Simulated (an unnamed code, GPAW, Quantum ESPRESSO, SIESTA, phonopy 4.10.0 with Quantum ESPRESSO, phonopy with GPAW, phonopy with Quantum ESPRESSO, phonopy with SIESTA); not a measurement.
# KHf3 (Fm-3m): frozen phonons in the unit cell

Aim: the zone-centre modes of KHf3 (Fm-3m) from the forces on displaced atoms, in more than one program.

Calculated with Quantum ESPRESSO 7.5; DFT LDA, scalar-relativistic, plane waves, JTH PAW pseudopotentials (first level).

The structure was built from a prototype and need not be the compound's stable phase.

### 1. Starting point

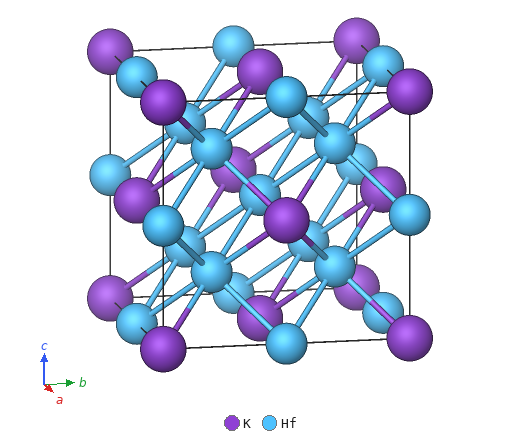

The cell as given, slightly off an axis (potassium purple, hafnium blue). This picture shows the conventional cell, with its axes. Some periodic images of atoms are drawn too.

### 2. A probe with smearing

A cheap run with smearing and empty bands tells whether the crystal has a gap, which sets the smearing width and the k meshes later on.

This step: DFT LDA, scalar-relativistic, plane waves, PAW; PAW set soft_1 (unnamed code).

The input, input.yaml:

```yaml
crystal:
  lattice:
    - [-4.05490946, 0.0, 4.05490946]
    - [0.0, 4.05490946, 4.05490946]
    - [-4.05490946, 4.05490946, 0.0]
  atoms:
    - { symbol: K, position: [0.0, 0.0, 0.0] }
    - { symbol: Hf, position: [0.5, 0.5, 0.5] }
    - { symbol: Hf, position: [0.75, 0.75, 0.75] }
    - { symbol: Hf, position: [0.25, 0.25, 0.25] }
kpoints:
  mp_grid: { grid: [4, 4, 4] }
hamiltonian:
  xc: lda
  pseudopotentials: { kind: paw, paw: { folder: soft_1 }, xc_functional: pbe }
scf:
  occupations: { method: gaussian, width: 0.1 }
output:
  forces: true
  stress: true
  eigenvalues: true
```

Launch:

```bash
dft run input.yaml --threads 4 --pin off --max-ram 9216MiB --backend cpu --events-out ev --progress --plain --runs-dir out
```

Numbers of over 12 decimals in the logs are rounded to 6 here.

Output:

```text
Engine: dft, aarch64-unknown-linux-gnu
Pseudopotentials: kind: paw
Pseudopotential: K, paw, valence charge 9, recommended cutoff 420 eV (normal), soft_1/K.paw
Pseudopotential: Hf, paw, valence charge 26, recommended cutoff 420 eV (normal), soft_1/Hf.paw
Functional definition: SPW92
  exchange = slater_x
  correlation = pw_c
Crystal: 4 atoms, lattice volume = 133.344 Å³
Basis set: ecut = 420 eV, 2637 PW (Γ)
Bands: 53, of which v1, the nominal top of the filled ones, is band 44 counted from 1 (43 counted from 0)
Symmetry: 48 space group operations
Space group: Fm-3m (ITA 225), of the structure as read, at distance tolerance 5.1e-5 Å
k-points: 8 of 64
Non-local potential: K, projectors of the file, l = 0: 3, l = 1: 2, l = 2: 2
Non-local potential: Hf, projectors of the file, l = 0: 3, l = 1: 2, l = 2: 2, l = 3: 3
PAW form: soft (Blöchl's): semilocal exchange-correlation on the pseudo side does not see the compensation charge
[...]
Σ components = -47922.077170   (vs F -47922.077170, Δ=0.00e0)
--- Forces (eV/Å), atoms counted from 1 ---
  atom   1  K      0.00000000     0.00000000    -0.00000000
  atom   2  Hf    -0.00000000    -0.00000000     0.00000000
  atom   3  Hf    -0.00000000     0.00000000     0.00000000
  atom   4  Hf     0.00000000     0.00000000     0.00000000
  max |Σ_I F_I| component: 1.62e-17 eV/Å
--- Stress (GPa, compression-positive) ---
      -13.315134       0.000000      -0.000000
        0.000000     -13.315134       0.000000
       -0.000000       0.000000     -13.315134
  P = ⅓ Tr σ = -13.3151 GPa (-133.151 kbar)
--- Band table (eV; the first three rows and the last of 8) ---
  k-point 0: bands = [... 40 lower, 9.2237, 9.2237, 9.2237, 9.4299, 9.4299, 9.4299, 11.3182, 11.3182, ... 5 higher]
  k-point 1: bands = [... 40 lower, 8.7032, 8.7993, 9.3270, 9.3270, 9.4027, 9.4027, 10.9255, 10.9255, ... 5 higher]
  k-point 2: bands = [... 40 lower, 9.0648, 9.0648, 9.3053, 9.3053, 9.5802, 9.5802, 10.1103, 10.3305, ... 5 higher]
  k-point 7: bands = [... 40 lower, 8.4512, 9.4253, 9.4253, 9.6731, 9.9036, 9.9894, 10.2018, 10.2018, ... 5 higher]
[key lines of the parts left out:]
SCF converged after 10 iterations
Free energy (F): -47922.077170 eV
Fermi energy:    9.537957 eV
```

Run time: 1.1 s. Hardware: 4 threads of Arm Neoverse V2, shared host; peak memory 0.43 GiB; 3.6 s of CPU time.

Numbers from this step:

| Item | Value |
| --- | --- |
| pressure | -13.32 GPa |
| volume per atom | 33.34 Å³ |
| gap on the k-mesh | 0 eV |

No gap opens on this mesh, so smearing is kept; the start stands at -13 GPa.

### 3. The level's own cell, Quantum ESPRESSO LDA

A level has its own equilibrium cell, which is sought here; levels that aren't relaxed below take the first one's cell. Plane waves with JTH PAW potentials: the basis doesn't move with the atoms and converges with the cutoff.

This step: DFT LDA, scalar-relativistic, plane waves, JTH PAW pseudopotentials (Quantum ESPRESSO 7.5).

The input, relax.py:

```python
import os
import numpy as np
from ase.io import read, write
from ase.calculators.espresso import Espresso, EspressoProfile
from ase.constraints import FixSymmetry
from ase.optimize import BFGS
from ase.filters import FrechetCellFilter

def calculator(label):
    return Espresso(profile=EspressoProfile(command='mpirun -n 4 pw.x -nk 4', pseudo_dir=os.path.abspath('pseudo')), directory=label,
                    pseudopotentials={'K': 'K.upf', 'Hf': 'Hf.upf'}, kpts=(10, 10, 10),
                    input_data=dict(ecutwfc=54.0, ecutrho=270.0, occupations='smearing', smearing='fd', degauss=0.00735, conv_thr=1e-10,
                                    mixing_beta=0.7, electron_maxstep=200, tprnfor=True, tstress=True, disk_io='none'))

atoms = read('POSCAR')
atoms.set_constraint(FixSymmetry(atoms, symprec=1e-3))
atoms.calc = calculator('relax')
opt = BFGS(FrechetCellFilter(atoms), trajectory='relax.traj')
if not opt.run(fmax=0.002, steps=80):
    raise RuntimeError('relaxation not converged')
print('cell', atoms.cell.cellpar().round(4), 'volume per atom', round(atoms.get_volume() / len(atoms), 4))
```

The input, POSCAR:

```
K  Hf
 1.0000000000000000
    -4.0549094600000002    0.0000000000000000    4.0549094600000002
     0.0000000000000000    4.0549094600000002    4.0549094600000002
    -4.0549094600000002    4.0549094600000002    0.0000000000000000
 K   Hf 
   1   3
Direct
 -0.0000000000000000  0.0000000000000000 -0.0000000000000000
  0.5000000000000000  0.5000000000000000  0.5000000000000000
  0.7500000000000000  0.7500000000000000  0.7499999999999999
  0.2500000000000000  0.2500000000000000  0.2500000000000000
```

Launch:

```bash
python relax.py
```

Output:

```text
[clock times left out]
Step          Energy          fmax
BFGS:    0   -29171.668156        2.706609
BFGS:    1   -29171.973783        2.566866
BFGS:    2   -29173.256487        1.664279
BFGS:    3   -29173.906954        0.459343
BFGS:    4   -29173.950428        0.080901
BFGS:    5   -29173.951854        0.002770
BFGS:    6   -29173.951855        0.000000
cell [ 5.0558  5.0558  5.0558 60.     60.     60.    ] volume per atom 22.8451
```

The steps of the relaxation:

| step | energy less that of the first step (eV) | volume (Å³) |
| --- | --- | --- |
| 1 | 0.0000 | 133.34 |
| 2 | -0.3056 | 129.53 |
| 3 | -1.5883 | 111.49 |
| 4 | -2.2388 | 95.96 |
| 5 | -2.2823 | 90.63 |
| 6 | -2.2837 | 91.41 |
| 7 | -2.2837 | 91.38 |

| conventional cell, symmetrised | before | after | change |
| --- | --- | --- | --- |
| a (Å) | 8.110 | 7.150 | -11.8 % |
| b (Å) | 8.110 | 7.150 | -11.8 % |
| c (Å) | 8.110 | 7.150 | -11.8 % |
| volume (Å³/atom) | 33.34 | 22.85 | -31.5 % |

The relaxed structure:

```cif
data_structure
_symmetry_space_group_name_H-M 'P 1'
_symmetry_Int_Tables_number 1
_cell_length_a 5.0558
_cell_length_b 5.0558
_cell_length_c 5.0558
_cell_angle_alpha 60.000
_cell_angle_beta 60.000
_cell_angle_gamma 60.000
_cell_volume 91.38
loop_
_atom_site_label
_atom_site_type_symbol
_atom_site_fract_x
_atom_site_fract_y
_atom_site_fract_z
_atom_site_occupancy
K1 K 0.00000 0.00000 0.00000 1
Hf2 Hf 0.50000 0.50000 0.50000 1
Hf3 Hf 0.75000 0.75000 0.75000 1
Hf4 Hf 0.25000 0.25000 0.25000 1
```

Worked out from the results:

| Quantity | Value |
| --- | --- |
| volume per atom | 22.85 Å³ |

The cutoff is raised for this step, since the stress converges more slowly than the forces and a low one would shrink the cell.

### 4. Forces on displaced atoms, Quantum ESPRESSO LDA (own cell)

At the zone centre all cells move alike, so single atoms of the unit cell are moved, by 0.01 Å along the few directions that symmetry leaves unlike.

The input, forces.py:

```python
import os
import numpy as np
from ase.io import read, write
from ase.calculators.espresso import Espresso, EspressoProfile
from glob import glob

def calculator(label):
    return Espresso(profile=EspressoProfile(command='mpirun -n 4 pw.x -nk 4', pseudo_dir=os.path.abspath('pseudo')), directory=label,
                    pseudopotentials={'K': 'K.upf', 'Hf': 'Hf.upf'}, kpts=(10, 10, 10),
                    input_data=dict(ecutwfc=40.0, ecutrho=200.0, occupations='smearing', smearing='fd', degauss=0.00735, conv_thr=1e-10,
                                    mixing_beta=0.7, electron_maxstep=200, tprnfor=True, tstress=False, disk_io='none'))

forces = []
for name in sorted(glob('POSCAR-*')):
    atoms = read(name, format='vasp')
    atoms.calc = calculator(name.replace('POSCAR', 'disp'))
    forces.append(atoms.get_forces())
    print(name, 'energy', round(atoms.get_potential_energy(), 6), 'eV  largest force', round(float(abs(forces[-1]).max()), 5), 'eV/A', flush=True)
np.save('forces.npy', np.array(forces))
```

The input, POSCAR:

```
K  Hf
 1.0000000000000000
    -3.5749844999999985    0.0000000000000000    3.5749844999999989
     0.0000000000000000    3.5749844999999985    3.5749844999999985
    -3.5749844999999985    3.5749844999999985    0.0000000000000000
 K   Hf 
   1   3
Direct
  0.0000000000000000  0.0000000000000000 -0.0000000000000000
  0.5000000000000000  0.4999999999999999  0.5000000000000001
  0.7500000000000001  0.7500000000000000  0.7500000000000000
  0.2500000000000000  0.2500000000000000  0.2500000000000001
```

The input, displace.py:

```python
import phonopy
from phonopy.interface.calculator import read_crystal_structure, write_supercells_with_displacements

cell, info = read_crystal_structure('POSCAR', interface_mode='vasp')
ph = phonopy.Phonopy(cell, supercell_matrix=[1, 1, 1], primitive_matrix='P')
ph.generate_displacements(distance=0.01)
write_supercells_with_displacements('vasp', ph.supercell, ph.supercells_with_displacements)
ph.save('phonopy_disp.yaml')
print(len(ph.supercells_with_displacements), 'displaced supercells of', len(ph.supercell), 'atoms')
```

Launch:

```bash
python displace.py
python forces.py
```

Output:

```text
POSCAR-001 energy -29173.903376 eV  largest force 0.02831 eV/A
POSCAR-002 energy -29173.903326 eV  largest force 0.03538 eV/A
POSCAR-003 energy -29173.903445 eV  largest force 0.01843 eV/A
```

The largest force components lie between 0.018 and 0.035 eV/Å. The forces are taken at 40 Ry, well under the cutoff of the relaxation, so they carry a larger basis error.

### 5. Force constants by phonopy, Quantum ESPRESSO LDA (own cell)

Forces over shifts give the constants, symmetry fills in the rest, and the drift of the forces is removed so that the acoustic modes vanish at Γ.

The input, phonons.py:

```python
import numpy as np
import phonopy

ph = phonopy.load('phonopy_disp.yaml', produce_fc=False, is_nac=False)
f = np.load('forces.npy')
ph.forces = f - f.mean(axis=1, keepdims=True)
ph.produce_force_constants()
ph.symmetrize_force_constants()
ph.run_qpoints([[0, 0, 0]])
print('THz', np.round(ph.qpoints.frequencies[0], 3))
ph.set_irreps([0, 0, 0], degeneracy_tolerance=0.05)
ph.show_irreps()
```

Launch:

```bash
python phonons.py
```

Output:

```text
THz [-0.    -0.     0.     1.078  1.078  1.078  3.137  3.137  3.137  5.292
  5.292  5.292]

-------------------------------
  Irreducible representations
-------------------------------
q-point: [0. 0. 0.]
Point group: m-3m
Point group at q-point: m-3m

Original rotation matrices:

     1         2         3         4         5         6
 --------  --------  --------  --------  --------  --------
  1  0  0  -1  0  0   1  1  1  -1 -1 -1   0  1  0   0 -1  0
  0  1  0   0 -1  0   0  0 -1   0  0  1   1  0  0  -1  0  0
  0  0  1   0  0 -1  -1  0  0   1  0  0  -1 -1 -1   1  1  1

     7         8         9        10        11        12
 --------  --------  --------  --------  --------  --------
  0  0 -1   0  0  1   0  0  1   0  0 -1  -1  0  0   1  0  0
  1  1  1  -1 -1 -1  -1 -1 -1   1  1  1   0 -1  0   0  1  0
  0 -1  0   0  1  0   1  0  0  -1  0  0   1  1  1  -1 -1 -1

    13        14        15        16        17        18
 --------  --------  --------  --------  --------  --------
 -1 -1 -1   1  1  1   0 -1  0   0  1  0   0  0  1   0  0 -1
  0  0  1   0  0 -1  -1  0  0   1  0  0   0  1  0   0 -1  0
  0  1  0   0 -1  0   0  0 -1   0  0  1  -1 -1 -1   1  1  1

    19        20        21        22        23        24
 --------  --------  --------  --------  --------  --------
 -1  0  0   1  0  0  -1 -1 -1   1  1  1   0 -1  0   0  1  0
  0  0 -1   0  0  1   1  0  0  -1  0  0   1  1  1  -1 -1 -1
  0 -1  0   0  1  0   0  0  1   0  0 -1  -1  0  0   1  0  0

    25        26        27        28        29        30
 --------  --------  --------  --------  --------  --------
  1  0  0  -1  0  0   1  1  1  -1 -1 -1   0  1  0   0 -1  0
 -1 -1 -1   1  1  1   0 -1  0   0  1  0   0  0  1   0  0 -1
  0  1  0   0 -1  0   0  0 -1   0  0  1   1  0  0  -1  0  0

    31        32        33        34        35        36
 --------  --------  --------  --------  --------  --------
  0  0 -1   0  0  1  -1 -1 -1   1  1  1   0 -1  0   0  1  0
[...]
37        38        39        40        41        42
 --------  --------  --------  --------  --------  --------
[...]
43        44        45        46        47        48
 --------  --------  --------  --------  --------  --------
[...]
Transformation matrix:

-0.500  0.000 -0.500
 0.000  0.500  0.500
 0.500  0.500  0.000

Rotation matrices after transformation matrix:

     E         i        C4        S4       C4^2       sgh
 --------  --------  --------  --------  --------  --------
[...]
C4        S4       C4^2       sgh       C2        sgd
 --------  --------  --------  --------  --------  --------
[...]
C4^2       sgh       C2        sgd       C3        S6
 --------  --------  --------  --------  --------  --------
[...]
C2        sgd       C3        S6        C4        S4
 --------  --------  --------  --------  --------  --------
[...]
C3        S6        C2        sgd       C3        S6
 --------  --------  --------  --------  --------  --------
[...]
C4        S4        C3        S6        C4        S4
 --------  --------  --------  --------  --------  --------
[...]
0  1  0   0 -1  0   0  0  1   0  0 -1   0  0  1   0  0 -1
  1  0  0  -1  0  0   1  0  0  -1  0  0   0 -1  0   0  1  0

    C3        S6        C2        sgd       C3        S6
 --------  --------  --------  --------  --------  --------
  0 -1  0   0  1  0  -1  0  0   1  0  0   0 -1  0   0  1  0
  0  0  1   0  0 -1   0  0  1   0  0 -1   0  0 -1   0  0  1
 -1  0  0   1  0  0   0  1  0   0 -1  0   1  0  0  -1  0  0

    C2        sgd       C3        S6        C4        S4
 --------  --------  --------  --------  --------  --------
 -1  0  0   1  0  0   0  1  0   0 -1  0   1  0  0  -1  0  0
  0  0 -1   0  0  1   0  0 -1   0  0  1   0  0 -1   0  0  1
  0 -1  0   0  1  0  -1  0  0   1  0  0   0  1  0   0 -1  0

Character table:

  1 (  -0.000): T1u
    ( 3,   0.0) ( 3, 180.0) ( 1,   0.0) ( 1, 180.0) ( 1, 180.0) ( 1,   0.0)
    ( 1,   0.0) ( 1, 180.0) ( 1, 180.0) ( 1,   0.0) ( 1, 180.0) ( 1,   0.0)
    ( 1, 180.0) ( 1,   0.0) ( 1, 180.0) ( 1,   0.0) ( 0,   0.0) ( 0,   0.0)
    ( 1, 180.0) ( 1,   0.0) ( 0,   0.0) ( 0,   0.0) ( 1,   0.0) ( 1, 180.0)
    ( 0,   0.0) ( 0,   0.0) ( 1, 180.0) ( 1,   0.0) ( 0,   0.0) ( 0,   0.0)
    ( 1,   0.0) ( 1, 180.0) ( 0,   0.0) ( 0,   0.0) ( 1,   0.0) ( 1, 180.0)
    ( 0,   0.0) ( 0,   0.0) ( 1, 180.0) ( 1,   0.0) ( 0,   0.0) ( 0,   0.0)
    ( 1, 180.0) ( 1,   0.0) ( 0,   0.0) ( 0,   0.0) ( 1,   0.0) ( 1, 180.0)

  4 (   1.078): T2g
    ( 3,   0.0) ( 3,   0.0) ( 1, 180.0) ( 1, 180.0) ( 1, 180.0) ( 1, 180.0)
    ( 1, 180.0) ( 1, 180.0) ( 1, 180.0) ( 1, 180.0) ( 1,   0.0) ( 1,   0.0)
    ( 1, 180.0) ( 1, 180.0) ( 1,   0.0) ( 1,   0.0) ( 0,   0.0) ( 0,   0.0)
    ( 1,   0.0) ( 1,   0.0) ( 0,   0.0) ( 0,   0.0) ( 1, 180.0) ( 1, 180.0)
    ( 0,   0.0) ( 0,   0.0) ( 1,   0.0) ( 1,   0.0) ( 0,   0.0) ( 0,   0.0)
    ( 1, 180.0) ( 1, 180.0) ( 0,   0.0) ( 0,   0.0) ( 1, 180.0) ( 1, 180.0)
    ( 0,   0.0) ( 0,   0.0) ( 1,   0.0) ( 1,   0.0) ( 0,   0.0) ( 0,   0.0)
    ( 1,   0.0) ( 1,   0.0) ( 0,   0.0) ( 0,   0.0) ( 1, 180.0) ( 1, 180.0)

  7 (   3.137): T1u
[...]
10 (   5.292): T1u
    ( 3,   0.0) ( 3, 180.0) ( 1,   0.0) ( 1, 180.0) ( 1, 180.0) ( 1,   0.0)
    ( 1,   0.0) ( 1, 180.0) ( 1, 180.0) ( 1,   0.0) ( 1, 180.0) ( 1,   0.0)
    ( 1, 180.0) ( 1,   0.0) ( 1, 180.0) ( 1,   0.0) ( 0,   0.0) ( 0,   0.0)
    ( 1, 180.0) ( 1,   0.0) ( 0,   0.0) ( 0,   0.0) ( 1,   0.0) ( 1, 180.0)
    ( 0,   0.0) ( 0,   0.0) ( 1, 180.0) ( 1,   0.0) ( 0,   0.0) ( 0,   0.0)
    ( 1,   0.0) ( 1, 180.0) ( 0,   0.0) ( 0,   0.0) ( 1,   0.0) ( 1, 180.0)
    ( 0,   0.0) ( 0,   0.0) ( 1, 180.0) ( 1,   0.0) ( 0,   0.0) ( 0,   0.0)
    ( 1, 180.0) ( 1,   0.0) ( 0,   0.0) ( 0,   0.0) ( 1,   0.0) ( 1, 180.0)
```

Worked out from the results:

```yaml
highest_optical_zone_centre_mode_no_lo_to_term: 176.5 cm⁻¹
lowest_optical_zone_centre_mode: 35.96 cm⁻¹
```

No LO-TO term; unit eigenvectors of the mass-weighted matrix. Modes at Γ, with each element's share of the kinetic energy:

| mode | frequency (cm⁻¹) | symmetry | K % | Hf % |
| --- | --- | --- | --- | --- |
| 1 | 0.0 | T1u | 7 | 93 |
| 2 | 0.0 | T1u | 7 | 93 |
| 3 | 0.0 | T1u | 7 | 93 |
| 4 | 36.0 | T2g | 0 | 100 |
| 5 | 36.0 | T2g | 0 | 100 |
| 6 | 36.0 | T2g | 0 | 100 |
| 7 | 104.6 | T1u | 6 | 94 |
| 8 | 104.6 | T1u | 6 | 94 |
| 9 | 104.6 | T1u | 6 | 94 |
| 10 | 176.5 | T1u | 87 | 13 |
| 11 | 176.5 | T1u | 87 | 13 |
| 12 | 176.5 | T1u | 87 | 13 |

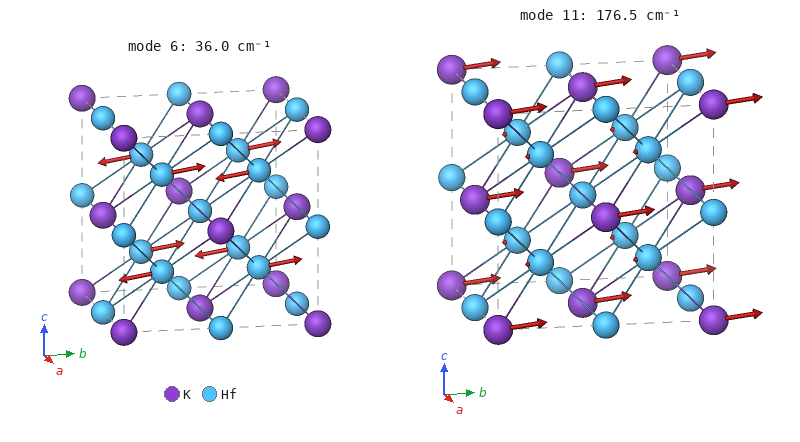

Displacement patterns of modes 6 and 11 at Γ; arrows are exaggerated. Some periodic images of atoms are drawn too.

The lowest optical mode at Γ lies at 36 cm⁻¹.

### 6. The level's own cell, GPAW LDA

A level has its own equilibrium cell, which is sought here; levels that aren't relaxed below take the first one's cell. Plane waves don't move with the atoms and converge with the cutoff; the PAW setups add fixed atomic parts.

This step: DFT LDA, scalar-relativistic, plane waves, GPAW PAW setups (GPAW 26.7.0).

The input, relax.py:

```python
import os
import numpy as np
from ase.io import read, write
from gpaw import GPAW, PW, FermiDirac
from ase.constraints import FixSymmetry
from ase.optimize import BFGS
from ase.filters import FrechetCellFilter

def calculator(label):
    return GPAW(mode=PW(650), xc='LDA', kpts={'size': (10, 10, 10), 'gamma': True}, occupations=FermiDirac(0.1),
                convergence={'forces': 1e-4, 'density': 1e-7}, maxiter=200, txt=label + '.txt')

atoms = read('POSCAR')
atoms.set_constraint(FixSymmetry(atoms, symprec=1e-3))
atoms.calc = calculator('relax')
opt = BFGS(FrechetCellFilter(atoms), trajectory='relax.traj')
if not opt.run(fmax=0.002, steps=80):
    raise RuntimeError('relaxation not converged')
print('cell', atoms.cell.cellpar().round(4), 'volume per atom', round(atoms.get_volume() / len(atoms), 4))
```

POSCAR is that of step 4.

Launch:

```bash
mpirun -n 4 gpaw python relax.py
```

Output:

```text
[clock times left out]
Step          Energy          fmax
BFGS:    0      -22.183260        0.008261
BFGS:    1      -22.183262        0.007394
BFGS:    2      -22.183276        0.000014
cell [ 5.0572  5.0572  5.0572 60.     60.     60.    ] volume per atom 22.8644
cell [ 5.0572  5.0572  5.0572 60.     60.     60.    ] volume per atom 22.8644
cell [ 5.0572  5.0572  5.0572 60.     60.     60.    ] volume per atom 22.8644
cell [ 5.0572  5.0572  5.0572 60.     60.     60.    ] volume per atom 22.8644
```

Little changed from the start: no atom moved by 0.005 Å and no cell edge by 0.1 %.

Numbers from this step:

```
volume per atom : 22.86 Å³
```

Its volume is 0.1 % above that of the first level. The cutoff is raised for this step, since the stress converges more slowly than the forces and a low one would shrink the cell.

### 7. Forces on displaced atoms, GPAW LDA (own cell)

The input, forces.py:

```python
import os
import numpy as np
from ase.io import read, write
from gpaw import GPAW, PW, FermiDirac
from glob import glob
from ase.parallel import parprint, world

def calculator(label):
    return GPAW(mode=PW(500), xc='LDA', kpts={'size': (10, 10, 10), 'gamma': True}, occupations=FermiDirac(0.1),
                convergence={'forces': 1e-4, 'density': 1e-7}, maxiter=200, txt=label + '.txt')

forces = []
for name in sorted(glob('POSCAR-*')):
    atoms = read(name, format='vasp')
    atoms.calc = calculator(name.replace('POSCAR', 'disp'))
    forces.append(atoms.get_forces())
    parprint(name, 'energy', round(atoms.get_potential_energy(), 6), 'eV  largest force', round(float(abs(forces[-1]).max()), 5), 'eV/A', flush=True)
if world.rank == 0:
    np.save('forces.npy', np.array(forces))
```

The input, POSCAR:

```
K  Hf
 1.0000000000000000
    -3.5759899999999996    0.0000000000000000    3.5759900000000000
     0.0000000000000000    3.5759899999999991    3.5759900000000000
    -3.5759900000000000    3.5759900000000000    0.0000000000000000
 K   Hf 
   1   3
Direct
  0.0000000000000000  0.0000000000000000 -0.0000000000000000
  0.4999999999999999  0.5000000000000000  0.5000000000000000
  0.7499999999999997  0.7500000000000002  0.7500000000000000
  0.2500000000000000  0.2500000000000000  0.2500000000000000
```

displace.py is that of step 4.

Launch:

```bash
python displace.py
mpirun -n 4 gpaw python forces.py
```

Output:

```text
POSCAR-001 energy -22.048216 eV  largest force 0.02822 eV/A
POSCAR-002 energy -22.04816 eV  largest force 0.03544 eV/A
POSCAR-003 energy -22.04829 eV  largest force 0.0187 eV/A
```

Worked out from the results:

```
net force left over, by displaced cell : 0, 0, 0 eV/Å
```

The largest force components lie between 0.019 and 0.035 eV/Å.

(Continued in part 2 of 3.)

[Host names and launcher messages were left out of these logs when they were recorded.]

[Logs are printed without paths, hosts, clocks, repeated set-up lines and the standing remarks that a program may print on its own settings, such as how far it seeks lower states.]

[Hosts, paths, dates, database ids (printed as entryN), source tags and the programs' standing remarks are cut or masked in the printed files.]
